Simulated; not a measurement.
# CrI2 (1T sheet): how robust is the cRPA U?

Wanted: the sensitivity and cost of U and J for CrI2 (1T sheet).

Method: constrained RPA on PBE, plane waves, PAW.

### Step 1. Starting point

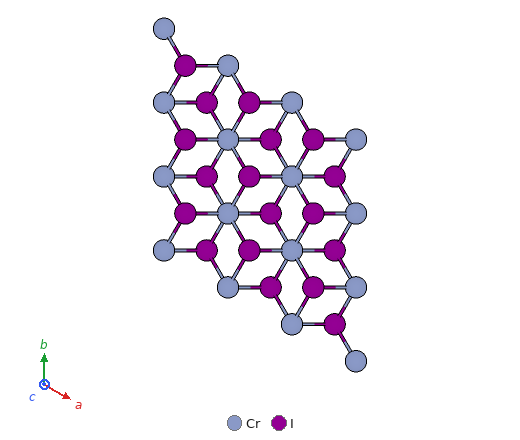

Start, viewed from above; chromium light blue, iodine purple. 3×3×1 cells are drawn. Some periodic images of atoms are drawn too.

The cell holds 3 atoms: 1 Cr and 2 I. Cell: a = 3.847 Å, b = 3.847 Å, c = 30.583 Å, α = 90.0°, β = 90.0°, γ = 120.0°. Vacuum lies along c.

The structure was relaxed with PBE. The structure was generated from a model, not taken from a measurement. The runs that relaxed it are not among those shown. The program's search for lower electronic states was switched off, so nothing shows that the state found is the lowest. Spin-orbit coupling is left out unless a step names it. The default PAW set here is soft_2. Its files were made with PBE. The Coulomb interaction is cut off across the vacuum.

### Step 2. Base: Cr t2g, bands v2 to c1, 6×6×1 mesh, medium accuracy

Constrained RPA screens the interaction with every transition except those inside the target bands, which a later many-body model would treat itself.

input.yaml reads:

```yaml
crystal:
  lattice:
    - [0.0, 2.72005623, 2.72005623]
    - [2.72005623, -2.72005623, 0.0]
    - [17.65698339, 17.65698339, -17.65698339]
  atoms:
    - { symbol: Cr, position: [0.0, 0.0, 0.3170311585] }
    - { symbol: I, position: [0.3333333333, 0.6666666667, 0.3681783077] }
    - { symbol: I, position: [0.6666666667, 0.3333333333, 0.2658840092] }
  periodic: [true, true, false]
kpoints:
  mp_grid: { grid: [6, 6, 1] }
hamiltonian:
  xc: pbe
scf:
  occupations: { method: gaussian, width: 0.08 }
  n_extra_bands: 19
  max_iter: 150
  lower_state_search: "off"
output:
  crpa:
    kmesh: [6, 6, 1]
    target_bands: [v2, c1]
    projections: [{ species: Cr, l: d, shell: 3, orbitals: [dxz, dyz, dxy] }]
  local_orbitals:
    kmesh: [12, 12, 1]
    orbitals: [{ species: Cr, l: d, shell: 3, orbitals: [dxz, dyz, dxy] }]
    window: { bands: [v2, c1] }
    seedname: lo
```

Launch:

```bash
$ dft run input.yaml --threads 4 --pin off --max-ram 14745MiB --backend cpu --events-out ev --progress --plain --runs-dir out
```

Numbers of over 12 decimals in the logs are rounded to 6 here.

The log of the run:

```text
scf.n_extra_bands = 19 over 24 filled bands (N_el = 48.0): the run solves 43 bands
Engine: dft, aarch64-unknown-linux-gnu
Pseudopotentials: kind: paw
Pseudopotential: Cr, paw, valence charge 14, recommended cutoff 420 eV (normal), Cr.paw
Pseudopotential: I, paw, valence charge 17, recommended cutoff 420 eV (normal), I.paw
Functional definition: PBE
  parameter kappa = 0.804
  parameter beta = 0.066725
  exchange = pbe_x(kappa = kappa, mu = beta*pi^2/3)
  correlation = pbe_c(beta = beta)
Crystal: 3 atoms, lattice volume = 391.916 Å³
Basis set: ecut = 420 eV, 7615 PW (Γ)
Bands: 43, of which v1, the nominal top of the filled ones, is band 24 counted from 1 (23 counted from 0)
Symmetry: 12 space group operations
Space group: P-3m1 (ITA 164), of the structure as read, at distance tolerance 7.3e-5 Å
k-points: 7 of 36
Non-local potential: Cr, projectors of the file, l = 0: 3, l = 1: 2, l = 2: 3, l = 3: 1
Non-local potential: I, projectors of the file, l = 0: 2, l = 1: 2, l = 2: 2, l = 3: 2
PAW form: soft (Blöchl's): semilocal exchange-correlation on the pseudo side does not see the compensation charge
PAW one-centre angular grid: Cr, 590 points (default); XC on 64 Gauss nodes
PAW one-centre angular grid: I, 590 points (default); XC on 64 Gauss nodes
Initial density: superposition of atomic densities (neutral atoms: chi_scale 0, normalization atom), corrected by the library's trained network
Initial wavefunctions: pseudopotential atomic-orbital guess
Functional: x = pbe(κ = 0.804, μ = 0.219515), c = pbe(β = 0.066725)
SCF iter   1: F=—  HF=-18402.865674 eV  |F-HF|=—  |Δ(HF+E_count)|=         —  Δρ=4.70e-3  dr2=3.78e-2  ethr=1.77e-3  ⟨swp⟩=11.1  Hψ=1992  notcnv=0  defer=58
preconditioner: auto → LDOS  [metal: Δε(μ)=0.021 eV  Ē_g=11.206 eV  σ=0.080 eV  W_gap=0.15  n_scr=36 (ndim 8)  ℏωp=8.4 eV  f_vac=0.767  D(μ)=14.82/eV (n_scr^D=126)  β→1.0]
SCF iter   2: F=—  HF=-18402.940124 eV  |F-HF|=—  |Δ(HF+E_count)|=   7.44e-2  Δρ=1.37e-2  dr2=2.79e-1  ethr=7.88e-5  ⟨swp⟩=3.0  Hψ=644  notcnv=0  defer=89
SCF iter   3: F=—  HF=-18402.861446 eV  |F-HF|=—  |Δ(HF+E_count)|=   7.87e-2  Δρ=5.37e-4  dr2=5.18e-4  ethr=7.88e-5  ⟨swp⟩=2.6  Hψ=428  notcnv=0  defer=89
SCF iter   4: F=—  HF=-18402.861197 eV  |F-HF|=—  |Δ(HF+E_count)|=   2.48e-4  Δρ=2.95e-4  dr2=1.97e-4  ethr=1.08e-6  ⟨swp⟩=4.0  Hψ=539  notcnv=0  defer=89
SCF iter   5: F=—  HF=-18402.861147 eV  |F-HF|=—  |Δ(HF+E_count)|=   5.01e-5  Δρ=8.62e-5  dr2=1.40e-5  ethr=4.10e-7  ⟨swp⟩=3.7  Hψ=491  notcnv=0  defer=89
SCF iter   6: F=—  HF=-18402.861149 eV  |F-HF|=—  |Δ(HF+E_count)|=   1.37e-6  Δρ=3.20e-5  dr2=3.32e-6  ethr=2.91e-8  ⟨swp⟩=2.0  Hψ=357  notcnv=0  defer=89
SCF iter   7: F=—  HF=-18402.861149 eV  |F-HF|=—  |Δ(HF+E_count)|=   1.90e-8  Δρ=1.49e-5  dr2=1.11e-6  ethr=6.92e-9  ⟨swp⟩=2.7  Hψ=297  notcnv=0  defer=89
SCF iter   8: F=—  HF=-18402.861149 eV  |F-HF|=—  |Δ(HF+E_count)|=   7.55e-8  Δρ=1.05e-5  dr2=4.67e-7  ethr=2.31e-9  ⟨swp⟩=3.0  Hψ=437  notcnv=0  defer=89
SCF iter   9: F=—  HF=-18402.861149 eV  |F-HF|=—  |Δ(HF+E_count)|=   3.35e-8  Δρ=6.51e-6  dr2=1.19e-7  ethr=9.72e-10  ⟨swp⟩=2.4  Hψ=267  notcnv=0  defer=89
SCF iter  10: F=-18402.861149 eV  HF=-18402.861149 eV  |F-HF|=6.34e-9  |Δ(HF+E_count)|=   3.19e-8  Δρ=1.09e-6  dr2=3.58e-9  ethr=2.08e-10  ⟨swp⟩=20.7  Hψ=2294  notcnv=0
SCF 1 converged in 10 iterations: F = -18402.861149 eV  dr2 = 3.58e-9
[...]
NSCF: frozen V_eff on 22 k-points
NSCF: frozen V_eff on 7 k-points
[...]
cRPA screening: q 1/36
cRPA screening: q 2/36
cRPA screening: q 8/36 (q-point 3)
cRPA screening: q 14/36 (q-point 4)
cRPA screening: q 17/36 (q-point 8)
cRPA screening: q 23/36 (q-point 9)
cRPA screening: q 35/36 (q-point 15)
SCF converged after 10 iterations
Free energy (F): -18402.861149 eV
Harris-Foulkes:  -18402.861149 eV  (|F-HF|=6.34e-9)
Internal energy: -18402.808917 eV  (E = F + TS)
E sigma→0 (E₀):  -18402.835033 eV
Entropy (-TS):   -0.052232 eV (-17.411 meV/atom)
Fermi energy:    -3.953581 eV
--- Per-component energies (eV) ---
  E_band       = -1619.522804
  E_kinetic    = 721.357578
  E_local      = -103232.643699  (includes V_loc(G=0)·N_el)
  E_nonlocal   = -98.556145
  E_hartree    = 51249.961171
  E_xc         = -393.947036
  E_vxc        = -432.956489  (∫ρ·V_xc dr)
  E_paw        = -10830.325607  (= ΣΔE_a)
  E_vpaw       = -1076.640020  (= ΣTr[D̂ρ^β])
  E_aug_tail   = 0.000328  (compensation charges beyond the density's cutoff)
  E_ewald      = 44181.344493
  E_smearing   = -0.052232  (= −TS)
  E_closure    = 0.000000  (closes the sum)
  Σ components = -18402.861149   (vs F -18402.861149, Δ=0.00e0)
--- Band table (eV; the first three rows and the last of 7) ---
  k-point 0: bands = [... 20 lower, -5.6755, -5.6755, -4.5223, -4.5223, -4.3017, -2.5348, -2.5348, -0.9660, ... 15 higher]
  k-point 1: bands = [... 20 lower, -6.6360, -6.2442, -4.5445, -4.1397, -3.9901, -3.1163, -2.7083, -0.4041, ... 15 higher]
  k-point 2: bands = [... 20 lower, -7.0252, -6.9225, -4.7579, -3.9661, -3.8398, -2.8815, -2.7227, -0.5698, ... 15 higher]
  k-point 6: bands = [... 20 lower, -7.5691, -7.5691, -4.2484, -3.9245, -3.9245, -2.9818, -2.9818, 0.0496, ... 15 higher]
  the weakly bound empty levels are not read free of the cell's end (no_gap_told)
--- cRPA (band scheme, projected local orbitals): target bands 23..25 (1-based), 3 Wannier function(s), 6×6×1 mesh, 50 bands' worth read of 55 solved, ecut_chi 136.0 eV, v(q+G=0) probe_charge, pair densities all_electron ---
  χ-basis size per q: N_G = 1386..1439
  window electrons = 4.0000, filled by tetrahedron_uncorrected; constrained ε̄⁻¹(q = 0, 0) head = 0.551668; min gauge Gram eig = 0.8069
  Kanamori averages over each shell's own Wannier functions (sites counted from 0, functions from 1):
    Site 0, 3D, 3 of 5 d orbitals (Wannier functions 1, 2, 3; wannier90's mr 2, 3, 5):
      screened: U = 2.7708 eV, U' = 1.9747 eV, J = 0.3756 eV
      screened, to within: U = 3.7e-3 eV, U' = 3.7e-3 eV, J = 6.4e-4 eV
      bare: V = 15.8342 eV, V' = 14.6999 eV, J = 0.5520 eV
  Hermiticity witness max|P − P†| over intra, direct and exchange elements: 1.42e-14 eV (screened), 2.67e-17 eV (bare)
  Reality witness max|Im| over intra, direct and exchange elements: 8.50e-17 eV (screened), 5.07e-17 eV (bare)
```

Run time: 5.6 min. Hardware: 4 threads of Arm Neoverse V1, shared host; peak memory 2.1 GiB.

The column dr2 measures how far the density is from self-consistency, as an energy; F and HF (Harris–Foulkes) agree once it is small.

Numbers from this step:

```yaml
u: 2.771 eV
u_prime_inter_orbital: 1.975 eV
j: 0.3756 eV
bare_v: 15.83 eV
bare_j: 0.5520 eV
stated_bound_on_u: 0.003690 eV
u_over_bare_v: 0.1750
electrons_in_the_window: 4.000
head_of_the_constrained_inverse_dielectric_matrix: 0.5517
least_eigenvalue_of_the_projection_s_overlap: 0.8069
target_functions: 3
bands_in_the_sums: 50
r_m_s_miss_of_the_model_bands: 0.001238 eV
width_of_the_target_bands: 1.010 eV
weight_of_the_projected_orbitals_in_the_window: 0.9091
```

On the Cr t2g shell, screening brings the on-site interaction from 15.8 eV down to U = 2.77 eV.

### Step 3. Changed: 3×3×1 mesh

input.yaml, as its differences from that of step 2:

```diff
@@ -21,9 +21,4 @@
   crpa:
-    kmesh: [6, 6, 1]
+    kmesh: [3, 3, 1]
     target_bands: [v2, c1]
     projections: [{ species: Cr, l: d, shell: 3, orbitals: [dxz, dyz, dxy] }]
-  local_orbitals:
-    kmesh: [12, 12, 1]
-    orbitals: [{ species: Cr, l: d, shell: 3, orbitals: [dxz, dyz, dxy] }]
-    window: { bands: [v2, c1] }
-    seedname: lo
```

The log of the run:

```text
[...]
Crystal: 3 atoms, lattice volume = 391.916 Å³
Basis set: ecut = 420 eV, 7615 PW (Γ)
Bands: 43, of which v1, the nominal top of the filled ones, is band 24 counted from 1 (23 counted from 0)
Symmetry: 12 space group operations
[...]
k-points: 7 of 36
[...]
SCF iter   1: F=—  HF=-18402.865674 eV  |F-HF|=—  |Δ(HF+E_count)|=         —  Δρ=4.70e-3  dr2=3.78e-2  ethr=1.77e-3  ⟨swp⟩=11.1  Hψ=1992  notcnv=0  defer=58
[...]
SCF iter  10: F=-18402.861149 eV  HF=-18402.861149 eV  |F-HF|=6.34e-9  |Δ(HF+E_count)|=   3.19e-8  Δρ=1.09e-6  dr2=3.58e-9  ethr=2.08e-10  ⟨swp⟩=20.7  Hψ=2294  notcnv=0
SCF 1 converged in 10 iterations: F = -18402.861149 eV  dr2 = 3.58e-9
[...]
NSCF: frozen V_eff on 3 k-points
[...]
cRPA screening: q 1/9
cRPA screening: q 2/9
cRPA screening: q 8/9 (q-point 5)
SCF converged after 10 iterations
Free energy (F): -18402.861149 eV
[...]
Internal energy: -18402.808917 eV  (E = F + TS)
E sigma→0 (E₀):  -18402.835033 eV
Entropy (-TS):   -0.052232 eV (-17.411 meV/atom)
Fermi energy:    -3.953581 eV
[...]
--- Band table (eV; the first three rows and the last of 7) ---
  k-point 0: bands = [... 20 lower, -5.6755, -5.6755, -4.5223, -4.5223, -4.3017, -2.5348, -2.5348, -0.9660, ... 15 higher]
  k-point 1: bands = [... 20 lower, -6.6360, -6.2442, -4.5445, -4.1397, -3.9901, -3.1163, -2.7083, -0.4041, ... 15 higher]
  k-point 2: bands = [... 20 lower, -7.0252, -6.9225, -4.7579, -3.9661, -3.8398, -2.8815, -2.7227, -0.5698, ... 15 higher]
  k-point 6: bands = [... 20 lower, -7.5691, -7.5691, -4.2484, -3.9245, -3.9245, -2.9818, -2.9818, 0.0496, ... 15 higher]
  the weakly bound empty levels are not read free of the cell's end (no_gap_told)
[...]
χ-basis size per q: N_G = 1386..1439
[...]
Site 0, 3D, 3 of 5 d orbitals (Wannier functions 1, 2, 3; wannier90's mr 2, 3, 5):
      screened: U = 3.0617 eV, U' = 2.2403 eV, J = 0.3888 eV
      screened, to within: U = 4.9e-3 eV, U' = 4.9e-3 eV, J = 7.3e-4 eV
      bare: V = 16.1734 eV, V' = 15.0198 eV, J = 0.5625 eV
[...]
```

Wall time 81 s (4 threads); peak memory 1.9 GiB; 5.1 min of CPU time.

Numbers from this step:

| Item | Value |
| --- | --- |
| U | 3.062 eV |
| U prime (inter-orbital) | 2.240 eV |
| J | 0.3888 eV |
| bare V | 16.17 eV |
| bare J | 0.5625 eV |
| stated bound on U | 0.004849 eV |
| U over bare V | 0.1893 |
| electrons in the window | 4.000 |
| head of the constrained inverse dielectric matrix | 0.5544 |
| least eigenvalue of the projection's overlap | 0.8634 |
| target functions | 3 |
| bands in the sums | 50 |
| width of the target bands | 1.010 eV |
| weight of the projected orbitals in the window | 0.9091 |

On the Cr t2g shell, screening brings the on-site interaction from 16.2 eV down to U = 3.06 eV.

### Step 4. Changed: sums over states on smooth products

input.yaml, as its differences from that of step 3:

```diff
@@ -21,4 +21,8 @@
   crpa:
-    kmesh: [3, 3, 1]
+    kmesh: [6, 6, 1]
     target_bands: [v2, c1]
     projections: [{ species: Cr, l: d, shell: 3, orbitals: [dxz, dyz, dxy] }]
+    accuracy: sum_over_states
+    pair_densities: pseudo
+    n_empty_bands: 48
+    ecut_chi: 136
```

The log of the run:

```text
[...]
Crystal: 3 atoms, lattice volume = 391.916 Å³
Basis set: ecut = 420 eV, 7615 PW (Γ)
Bands: 43, of which v1, the nominal top of the filled ones, is band 24 counted from 1 (23 counted from 0)
Symmetry: 12 space group operations
[...]
k-points: 7 of 36
[...]
χ-basis size per q: N_G = 1386..1439
[...]
U and J over all bands: no bound (output.crpa.accuracy: sum_over_states); those below are of the sums over the bands read on the sphere of ecut_chi alone
[...]
Site 0, 3D, 3 of 5 d orbitals (Wannier functions 1, 2, 3; wannier90's mr 2, 3, 5):
      screened: U = 2.9556 eV, U' = 1.9480 eV, J = 0.4622 eV
      bare: V = 15.8342 eV, V' = 14.6999 eV, J = 0.5520 eV
[...]
[key lines of the parts left out:]
SCF converged after 10 iterations
Free energy (F): -18402.861149 eV
Fermi energy:    -3.953581 eV
```

It took 24 s on 4 threads; peak memory 0.93 GiB; 89 s of CPU time.

This variant gives U = 2.96 eV against 2.77 eV. It is a finite sum over empty states with no bound on its error and stays out of the table below.

### Step 5. Changed: accuracy low

input.yaml, as its differences from that of step 4:

```diff
@@ -24,5 +24,2 @@
     projections: [{ species: Cr, l: d, shell: 3, orbitals: [dxz, dyz, dxy] }]
-    accuracy: sum_over_states
-    pair_densities: pseudo
-    n_empty_bands: 48
-    ecut_chi: 136
+    accuracy: low
```

The log of the run:

```text
[...]
Crystal: 3 atoms, lattice volume = 391.916 Å³
Basis set: ecut = 420 eV, 7615 PW (Γ)
Bands: 43, of which v1, the nominal top of the filled ones, is band 24 counted from 1 (23 counted from 0)
Symmetry: 12 space group operations
[...]
k-points: 7 of 36
[...]
the weakly bound empty levels are not read free of the cell's end (no_gap_told)
[...]
χ-basis size per q: N_G = 1386..1439
[...]
Site 0, 3D, 3 of 5 d orbitals (Wannier functions 1, 2, 3; wannier90's mr 2, 3, 5):
      screened: U = 2.7695 eV, U' = 1.9739 eV, J = 0.3753 eV
      screened, to within: U = 5.1e-2 eV, U' = 5.1e-2 eV, J = 9.9e-3 eV
      bare: V = 15.8342 eV, V' = 14.6999 eV, J = 0.5520 eV
[...]
[key lines of the parts left out:]
SCF converged after 10 iterations
Free energy (F): -18402.861149 eV
Fermi energy:    -3.953581 eV
```

The job ended after 3.6 min (4 threads; peak memory 2 GiB).

Numbers from this step:

```yaml
u: 2.769 eV
u_prime_inter_orbital: 1.974 eV
j: 0.3753 eV
bare_v: 15.83 eV
bare_j: 0.5520 eV
stated_bound_on_u: 0.05005 eV
u_over_bare_v: 0.1749
electrons_in_the_window: 4.000
head_of_the_constrained_inverse_dielectric_matrix: 0.5516
least_eigenvalue_of_the_projection_s_overlap: 0.8069
target_functions: 3
bands_in_the_sums: 50
width_of_the_target_bands: 1.010 eV
weight_of_the_projected_orbitals_in_the_window: 0.9091
```

On the Cr t2g shell, screening brings the on-site interaction from 15.8 eV down to U = 2.77 eV.

### Step 6. Changed: a wide Fermi-Dirac smearing

input.yaml, as its differences from that of step 5:

```diff
@@ -15,3 +15,3 @@
 scf:
-  occupations: { method: gaussian, width: 0.08 }
+  occupations: { method: fermi_dirac, width: 0.5 }
   n_extra_bands: 19
@@ -24,2 +24 @@
     projections: [{ species: Cr, l: d, shell: 3, orbitals: [dxz, dyz, dxy] }]
-    accuracy: low
```

The log of the run:

```text
scf.n_extra_bands = 19 over 24 filled bands (N_el = 48.0): the run solves 43 bands
Engine: dft, aarch64-unknown-linux-gnu
Pseudopotentials: kind: paw
Pseudopotential: Cr, paw, valence charge 14, recommended cutoff 420 eV (normal), Cr.paw
Pseudopotential: I, paw, valence charge 17, recommended cutoff 420 eV (normal), I.paw
Functional definition: PBE
  parameter kappa = 0.804
  parameter beta = 0.066725
  exchange = pbe_x(kappa = kappa, mu = beta*pi^2/3)
  correlation = pbe_c(beta = beta)
Crystal: 3 atoms, lattice volume = 391.916 Å³
[...]
Error: refused after 8 iterations: slab_electrons_in_vacuum = 4.92e-6 (threshold 1.00e-6); electrons that its smearing lays highest leave the slab for the vacuum on both its sides, from a quarter of the vector that does not repeat out to the cut: the least energy of a wave there at their k-point stands 1.2 eV under their level, and 4.92e-6 e/Å² of theirs stand a quarter out or further, so that the energy and levels can hang on that vector's length. Under a cutoff below the recommended one the basis itself can leave a density there or draw electrons out: first raise basis.ecutwfc. Narrow scf.occupations.width, or fill by another scf.occupations.method. [rest of the remark cut]
```

Elapsed: 3.1 s, on 4 threads; peak memory 0.75 GiB.

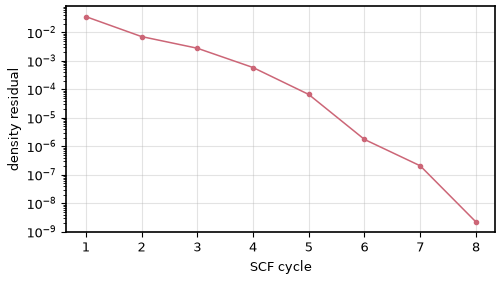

Residual by cycle in this run.

The run ended with an error.

After 8 cycles the residual stands at 2.2e-9.

The program's message: “Error: refused after 8 iterations: slab_electrons_in_vacuum = 4.92e-6 (threshold 1.00e-6); electrons that its smearing lays highest leave the slab for the vacuum on both its sides, from a quarter of t …”

The fault put into this input: a wide Fermi-Dirac smearing.

(Continued in part 2 of 2.)

[Paths, hosts, dates, memory and timing lines, banners, echoed tables and standing remarks are left out of the program output.]

[Logs are printed without paths, hosts, clocks, repeated set-up lines and the standing remarks that a program may print on its own settings, such as how far it seeks lower states.]

[Runs of the session that timed out or met a known fault of the program may be left out.]

[Hosts, paths, dates, database ids (printed as entryN), source tags and the programs' standing remarks are cut or masked in the printed files.]
